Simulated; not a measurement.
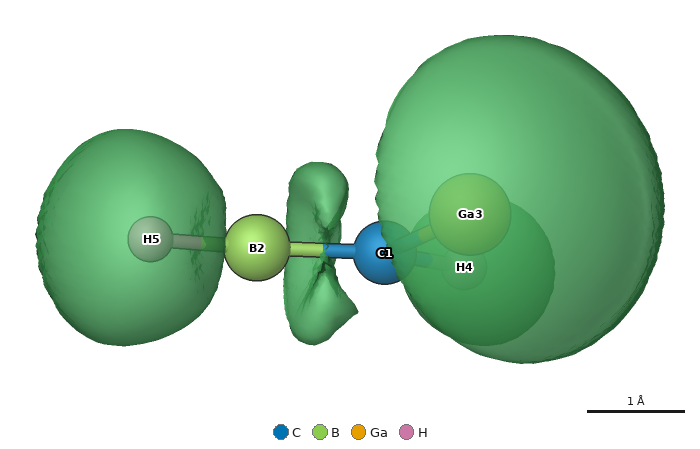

*CH2BGa (SMILES B=[CH][Ga]). Isosurface of the electron localisation function at 0.85 (green), seen from one side. Only the valence region is drawn (cores and ρ < 0.01 e/Å³ removed).*

Geometry: PBE0-D4/def2-TZVP.

Computed with isolated molecule in a Gaussian basis; Kohn-Sham density functional theory, functional PBE0.

The calculation's input:

```
crystal:
  periodic: [false, false, false]
  atoms:
    - symbol: C
      position_ang: [-0.015127, -0.780125, 0.305641]
    - symbol: B
      position_ang: [0.799096, 0.041401, 0.992335]
    - symbol: Ga
      position_ang: [-0.324184, 0.151300, -1.497867]
    - symbol: H
      position_ang: [-0.583726, -1.694627, 0.249158]
    - symbol: H
      position_ang: [1.501261, 0.882541, 1.419793]
basis:
  gaussian:
    orbitals: def2-TZVPD
total_charge: 0
hamiltonian:
  xc: {name: PBE0}
output: {forces: true, orbitals: {seedname: orbitals}}
```

Command:

```sh
dft run input.yaml --threads 2 --pin off --max-ram 4350MiB --events-out events.jsonl --progress --plain --runs-dir runs
```

> Describe the localisation domains.

At this value the surface marks out one region between bonded B–C atoms (shared pairs), two regions around hydrogen nuclei and one lobe on Ga, pointing away from the bonds (lone pairs).

Values along some short contacts:
C–B (1.35 Å): the ELF peaks at about 0.90 between the atoms: a covalent bond. C–Ga (2.05 Å): the ELF peaks at about 0.80 in the valence shell of C, 0.7 Å from its nucleus, and is about 0.40 at the midpoint.

The run behind this (5 atoms in its input) needed 2.5 s on 2 threads of Arm Neoverse V1. The host was shared, so the time is rough. The program was a development build.
